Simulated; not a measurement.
## Run report: O$_{2}$ (charge −1), geometry relaxation

- system: O$_{2}$, charge −1, multiplicity 2
- method: PBE0/def2-SVP, UKS

The geometry comes from this level: PBE0-D4/def2-TZVP. Figures and captions count atoms from 1; the log counts them from 0 in places.

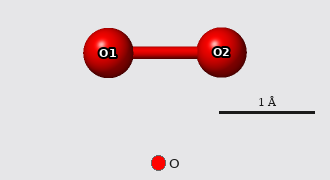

*The input geometry (ball-and-stick view, seen on its broad side; atoms are numbered from 1 in the order of the input).*

## Input file
```yaml
crystal:
  periodic: [false, false, false]
  atoms:
    - {symbol: O, position_ang: [0.509550, -0.164850, 0.262450]}
    - {symbol: O, position_ang: [-0.509550, 0.164850, -0.262450]}
basis:
  gaussian: {orbitals: def2-SVP}
total_charge: -1
magnetization: {spin_polarized: true, initial_magnetization: 1}
hamiltonian: {xc: pbe0}
relax: {}
```

Launch command:
```bash
dft run in.yaml --threads 1 --pin off --max-ram 3480MiB --events-out events.jsonl --progress --plain --runs-dir runs
```

## What the program printed
```
The last accepted step is kept in runs//last_step.txt (removed where the run ends without a failure and the disk answers)
Functional definition: PBE0
  name "PBE0"
  parameter a = 0.25
  parameter kappa = 0.804
  parameter beta = 0.06672455060314922
  exchange = (1 - a)*pbe_x(kappa = kappa, mu = beta*pi^2/3) + a*exact_x
  correlation = pbe_c(beta = beta)
276 factors; integrals over basis functions are off by at most 7.8e-5 eV
mean field evaluation 1: about -4080.6616 eV, gradient 1.9e1 eV
mean field evaluation 2: about -4081.1602 eV, gradient 1.4e1 eV
mean field evaluation 4: about -4081.8248 eV, gradient 1.5e-1 eV
mean field evaluation 8: about -4081.8483 eV, gradient 3.0e-4 eV
mean field -4081.84826092 eV, -150.0051568128 hartree, gradient 8.0e-6 eV, S^2 0.752648; 0 other end points of the search recorded, 0 dependent functions left out
the calculation of the forces begins
reference -4081.84826492 eV, -150.0051569598 hartree; 9, 8 occupied and 19, 20 virtual orbitals, 276 factors
relax step   1: F+E_penalty+E_count = -4081.84826092 eV  Δ(F+E_penalty+E_count) = +0.000e0 eV  max|allowed force component| = 8.365e0 eV/Å  Δτ_max = 0.0000 Å  (26 SCF iters, accepted)
these checks for a lower state are left out or cut short: starts, cluster_reference, orbital_swaps, neighbouring_geometries, increment
276 factors; integrals over basis functions are off by at most 9.0e-5 eV
mean field evaluation 16: about -4082.1537 eV, gradient 5.8e0 eV
mean field -4082.35715161 eV, -150.0238582006 hartree, gradient 1.2e-5 eV, S^2 0.752952; 0 other end points of the search recorded, 0 dependent functions left out
the calculation of the forces begins
reference -4082.35715573 eV, -150.0238583521 hartree; 9, 8 occupied and 19, 20 virtual orbitals, 276 factors
relax step   2: F+E_penalty+E_count = -4082.35715161 eV  Δ(F+E_penalty+E_count) = -5.089e-1 eV  max|allowed force component| = 1.690e0 eV/Å  Δτ_max = 0.0462 Å  (29 SCF iters, accepted)
these checks for a lower state are left out or cut short: starts, cluster_reference, orbital_swaps, neighbouring_geometries, increment
276 factors; integrals over basis functions are off by at most 1.1e-4 eV
mean field -4082.38899797 eV, -150.0250285326 hartree, gradient 8.9e-6 eV, S^2 0.753026; 0 other end points of the search recorded, 0 dependent functions left out
the calculation of the forces begins
reference -4082.38900212 eV, -150.0250286853 hartree; 9, 8 occupied and 19, 20 virtual orbitals, 276 factors
relax step   3: F+E_penalty+E_count = -4082.38899797 eV  Δ(F+E_penalty+E_count) = -3.185e-2 eV  max|allowed force component| = 4.041e-1 eV/Å  Δτ_max = 0.0132 Å  (29 SCF iters, accepted)
these checks for a lower state are left out or cut short: starts, cluster_reference, orbital_swaps, neighbouring_geometries, increment
276 factors; integrals over basis functions are off by at most 1.1e-4 eV
mean field evaluation 32: about -4082.3699 eV, gradient 5.6e-1 eV
mean field -4082.39112413 eV, -150.0251066678 hartree, gradient 8.8e-6 eV, S^2 0.753054; 0 other end points of the search recorded, 0 dependent functions left out
the calculation of the forces begins
reference -4082.39112830 eV, -150.0251068209 hartree; 9, 8 occupied and 19, 20 virtual orbitals, 276 factors
relax step   4: F+E_penalty+E_count = -4082.39112413 eV  Δ(F+E_penalty+E_count) = -2.126e-3 eV  max|allowed force component| = 6.573e-2 eV/Å  Δτ_max = 0.0055 Å  (30 SCF iters, accepted)
these checks for a lower state are left out or cut short: starts, cluster_reference, orbital_swaps, neighbouring_geometries, increment
276 factors; integrals over basis functions are off by at most 1.1e-4 eV
mean field -4082.39118474 eV, -150.0251088949 hartree, gradient 1.4e-5 eV, S^2 0.753050; 0 other end points of the search recorded, 0 dependent functions left out
the calculation of the forces begins
reference -4082.39118890 eV, -150.0251090479 hartree; 9, 8 occupied and 19, 20 virtual orbitals, 276 factors
relax step   5: F+E_penalty+E_count = -4082.39118474 eV  Δ(F+E_penalty+E_count) = -6.060e-5 eV  max|allowed force component| = 2.253e-3 eV/Å  Δτ_max = 0.0008 Å  (23 SCF iters, accepted)
```

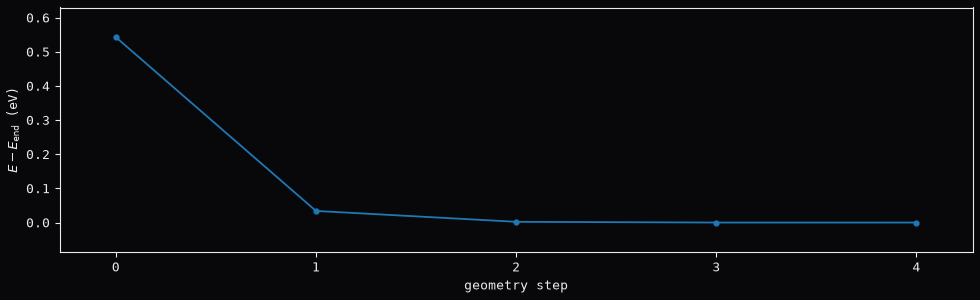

*Progress of the relaxation, step by step (the first geometry is step 0 here and step 1 in the log).*

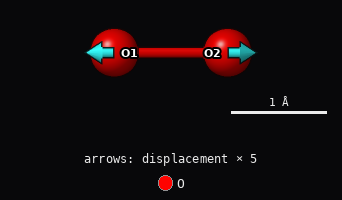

*The starting structure with the displacements as teal arrows, magnified 5 times (ball-and-stick view, seen on its broad side). The two geometries are laid on each other by the best rigid fit.*

After 4 geometry steps the energy has fallen by 0.543 eV. Largest force component: 8.4 eV/Å at the start, 0.0023 eV/Å at the end. The largest moves after the best rigid fit, 0.064 Å, are those of O1 and O2. Among the contacts that change: O1–O2 1.193 → 1.321 Å. (Atoms are counted from 1 in the order of the input.)

```
276 factors; integrals over basis functions are off by at most 1.1e-4 eV
mean field -4082.39118474 eV, -150.0251088949 hartree, gradient 1.4e-5 eV, S^2 0.753050; 1 other end points of the search recorded, 0 dependent functions left out
the calculation of the forces begins
reference -4082.39118890 eV, -150.0251090479 hartree; 9, 8 occupied and 19, 20 virtual orbitals, 276 factors
Total energy: -4082.39118890 eV, -150.0251090479 hartree
Atom 0 at     0.564328    -0.182572     0.290664 Å, force     0.002253    -0.000729     0.001160 eV/Å
Atom 1 at    -0.564328     0.182572    -0.290664 Å, force    -0.002253     0.000729    -0.001160 eV/Å
Dipole moment:     0.000000    -0.000000     0.000000 e Å
```

## Trajectory as extended XYZ (Å, eV, eV/Å), 5 frames, from step=1 to step=5
```
2
Properties=species:S:1:pos:R:3:forces:R:3 step=1 energy=-4081.84826
O     0.5095   -0.1648    0.2625    8.3650  -2.7063   4.3085
O    -0.5095    0.1648   -0.2625   -8.3650   2.7063  -4.3085
2
Properties=species:S:1:pos:R:3:forces:R:3 step=2 energy=-4082.35715
O     0.5491   -0.1776    0.2828    1.6900  -0.5467   0.8704
O    -0.5491    0.1776   -0.2828   -1.6900   0.5467  -0.8704
2
Properties=species:S:1:pos:R:3:forces:R:3 step=3 energy=-4082.38900
O     0.5604   -0.1813    0.2886    0.4041  -0.1307   0.2081
O    -0.5604    0.1813   -0.2886   -0.4041   0.1307  -0.2081
2
Properties=species:S:1:pos:R:3:forces:R:3 step=4 energy=-4082.39112
O     0.5650   -0.1828    0.2910   -0.0657   0.0213  -0.0339
O    -0.5650    0.1828   -0.2910    0.0657  -0.0213   0.0339
2
Properties=species:S:1:pos:R:3:forces:R:3 step=5 energy=-4082.39118
O     0.5643   -0.1826    0.2907    0.0023  -0.0007   0.0012
O    -0.5643    0.1826   -0.2907   -0.0023   0.0007  -0.0012
```

## Key numbers

| quantity | value |
| --- | --- |
| outcome | converged |
| total energy | −150.025109 hartree |
| basis functions | 28 |
| largest force | 0.003 eV/Å |
| ⟨S²⟩ | 0.753 |
| SCF solution under orbital rotations | stable |
| hardware | 1 thread of Arm Neoverse V1, 112 GiB of memory available, shared host |
| wall time | 2.9 s |
| peak memory | 0.082 GiB |
